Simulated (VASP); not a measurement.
# Electron bands of 1T-SnS₂ monolayer, by element

1T-SnS₂ monolayer, with a = 3.651 Å in the plane. Computed with r²SCAN in VASP (a plane-wave cutoff of 350 eV and 9 × 9 × 1 k-points). The size of the dots shows how much of each state lies on each element, as shares of the weight projected on atoms.

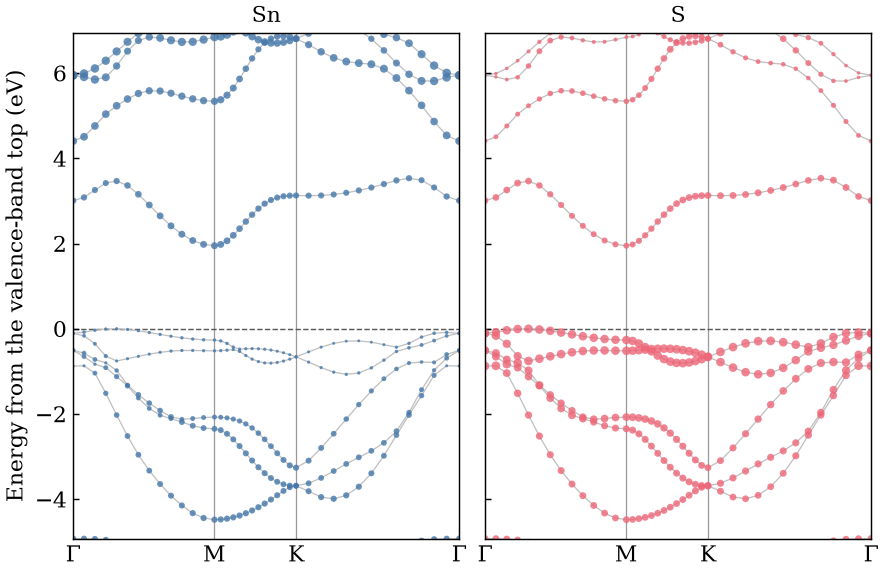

At the valence-band top, between Γ and M (about 31 % of the way from Γ), 87 % of the weight lies on S and 13 % on Sn. At the conduction-band bottom, at M, 57 % of the weight lies on Sn and 43 % on S. On the lines shown, the highest filled state is between Γ and M (about 31 % of the way from Γ), the lowest empty one at M. That makes an indirect gap of 1.95 eV. Vertical transitions start at 2.22 eV, at M. Spin–orbit coupling is left out.

The run (VASP, SCF and bands, r2SCAN+rVV10, SnS2, 3 atoms, k-mesh 9×9×1, cutoff 350 eV) took 38 s on 4 MPI ranks of Intel Xeon 6975P-C (Granite Rapids), shared host.
